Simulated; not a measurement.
**CH₅AlFGa: density, localisation and related maps**

Input file:

```
crystal:
  periodic: [false, false, false]
  atoms:
    - {symbol: C, position_ang: [-2.028638, -1.748397, -0.984788]}
    - {symbol: Al, position_ang: [-1.848625, -1.140692, 0.877867]}
    - {symbol: F, position_ang: [-0.106790, -1.029103, 1.374682]}
    - {symbol: Ga, position_ang: [-0.013585, 1.027162, 1.556522]}
    - {symbol: H, position_ang: [-3.053088, -1.593829, -1.349286]}
    - {symbol: H, position_ang: [-1.815650, -2.821294, -1.081007]}
    - {symbol: H, position_ang: [-1.357234, -1.221599, -1.674728]}
    - {symbol: H, position_ang: [-1.864781, 0.585737, 0.979887]}
    - {symbol: H, position_ang: [-2.686256, -1.726737, 2.099678]}
basis:
  gaussian:
    orbitals: def2-TZVPD
hamiltonian:
  xc: {name: PBE0}
output:
  forces: true
  orbitals: {seedname: orbitals}
```

Run with:

```sh
dft run input.yaml --threads 1 --pin off --max-ram 2610MiB --events-out events.jsonl --progress --plain --runs-dir runs
```

Geometry: B3LYP/6-31G*.

Computed with isolated molecule in a Gaussian basis; Kohn-Sham density functional theory, functional PBE0.

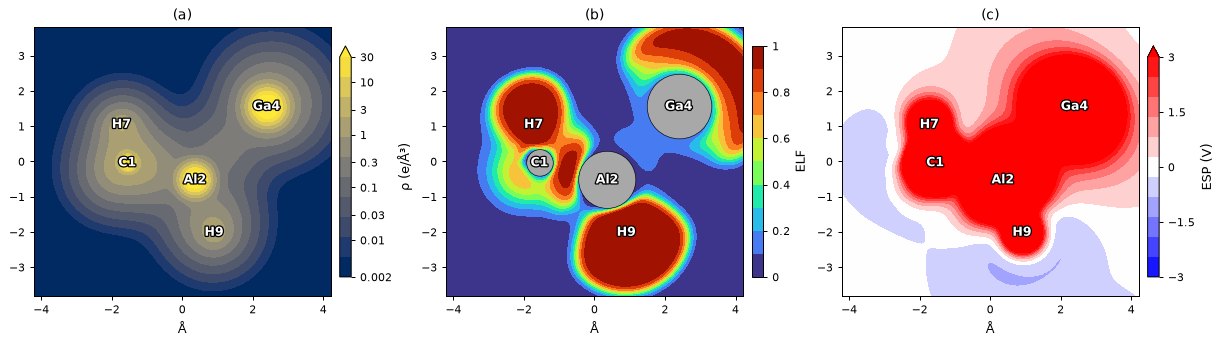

Figure 1. (a) total electron density; (b) electron localisation function; (c) molecular electrostatic potential on the plane of atoms C1, Al2 and H9. Grey discs cover the atomic cores in the ELF map.

Question: Describe what can be read from this map.

Answer:
- Atoms in the plane: C, Al, Ga and H.
- C–Al (1.97 Å): ρ at the midpoint is about 0.71 e/Å³; the ELF peaks at about 0.95 between the atoms: a polar covalent bond.
- C–H (1.10 Å): ρ is about 1.9 e/Å³ halfway; the ELF climbs to about 1 towards the hydrogen, as it does in any bond to H: a covalent bond by its length.
- Al–H (1.59 Å): the density is about 0.54 e/Å³ at the midpoint; the ELF climbs to about 1 towards the hydrogen.
- In this plane, outside the dense part of the molecule, the potential is most negative (−0.9 V) near H9.

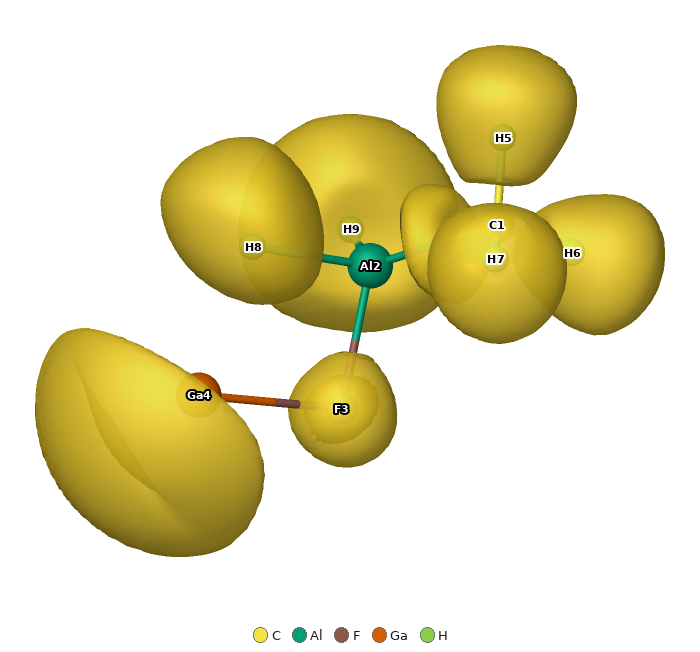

Figure 2. Isosurface of the electron localisation function at 0.8 (yellow), seen at an oblique angle. Core shells and regions of very low density are left out.

Question: Identify the bonds, lone pairs and shells in this picture.

Answer: The ELF exceeds this value in one region between bonded Al–C atoms (shared pairs), five regions around hydrogen nuclei, one lobe on Ga, pointing away from the bonds (lone pairs) and one region wrapped around F (its valence shell). Along the contacts the grid gives the following. Al–F (1.81 Å): the ELF peaks at about 0.85 in the valence shell of F, 0.5 Å from its nucleus, and is about 0.35 at the midpoint.

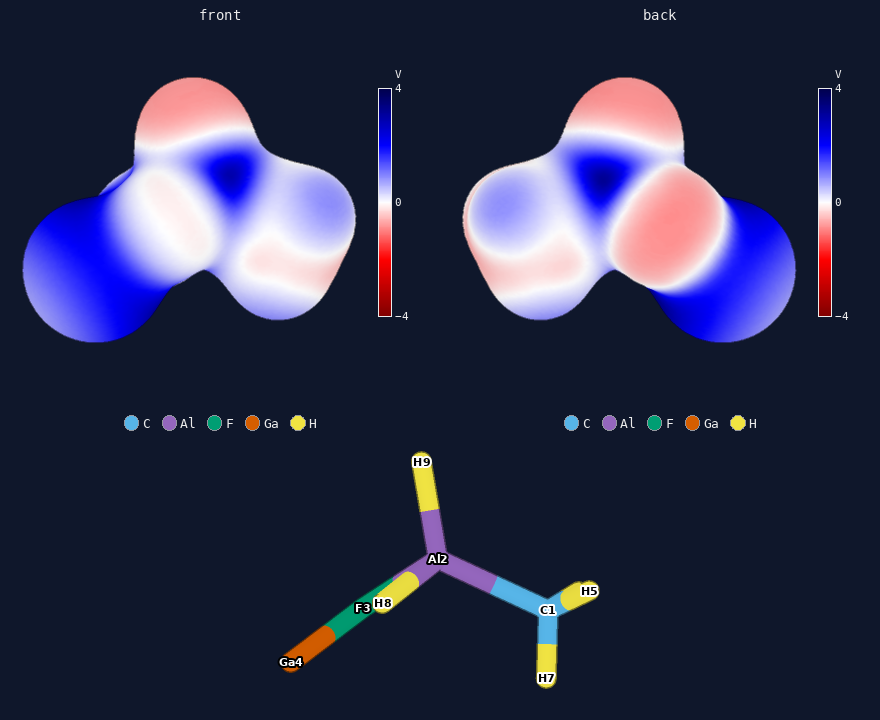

Figure 3. The electrostatic potential painted on the density surface at 0.004 e/bohr³, seen from the front and from behind; the colour scale runs from red (negative) to blue (positive). The bare structure is drawn below in the same view.

Question: Where is the surface potential most negative and most positive?

Answer: The most negative region (about −0.9 V) lies over F3 and H9, the most positive (about +3.2 V) over Al2 and Ga4.

Cost: the run behind this (9 atoms in its input) needed 48 s on one thread of AMD EPYC (Zen 3). The host was shared, so the time is rough. The program was a development build.
